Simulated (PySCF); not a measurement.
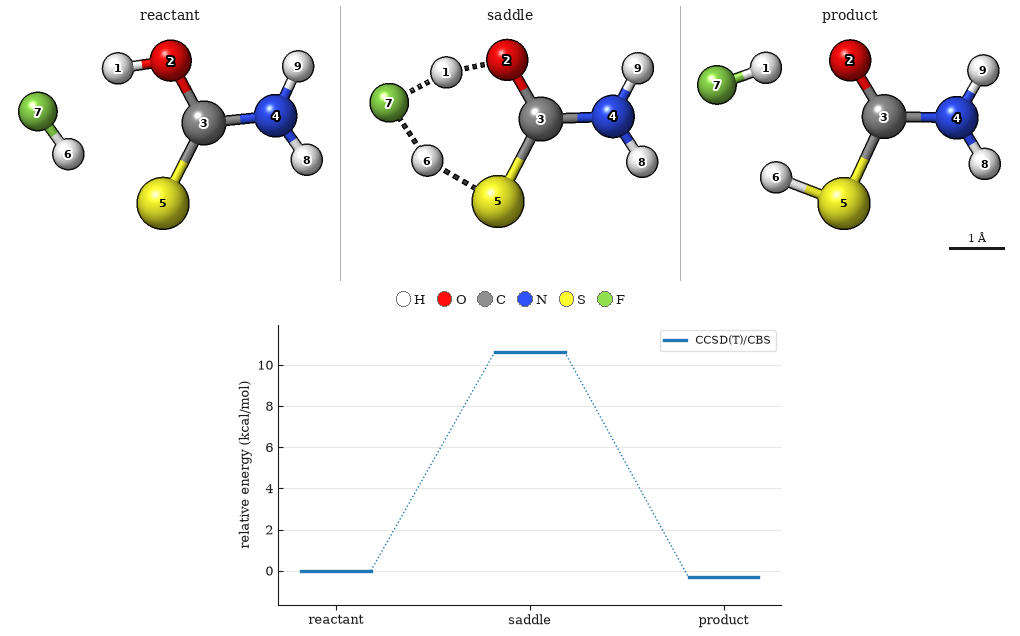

A reaction step of CH4FNOS, with its energy diagram. Style: ball-and-stick. Shown face on. Dashed sticks mark bonds that form or break.

Stationary points at PBE0-D4/def2-TZVP, single-point energies with CCSD(T)/CBS (def2-TZVPP where no basis is named; PySCF 2.14.0). The energies are electronic, without zero-point or thermal terms, and both ends are the minima reached downhill from the saddle, with any fragments still in contact. CCSD(T)/CBS stands for a frozen-core estimate: MP2 correlation extrapolated from def2-TZVPP and def2-QZVPP, CCSD(T) minus MP2 from the smaller set.

Question: What happens, and what does it cost?

Answer: From the reactant over the saddle to the product, bonds form: H1–F7 (1.68 → 1.19 → 0.96 Å), S5–H6 (1.98 → 1.51 → 1.35 Å). Bonds break: H1–O2 (0.98 → 1.15 → 1.56 Å), H6–F7 (0.97 → 1.29 → 2.04 Å). The saddle has one imaginary mode, 1110i cm⁻¹. With CCSD(T)/CBS the barrier is 10.6 kcal/mol from the reactant and 11.0 kcal/mol from the product, and the product lies 0.3 kcal/mol below the reactant.

Cost: 3 of the runs behind this (PBE0-D4/def2-TZVP vibrational analysis; inputs of 9 atoms) took 5.8 to 6.5 min of wall time each, on 4 threads of Arm Neoverse V1. The hosts were shared with other jobs.
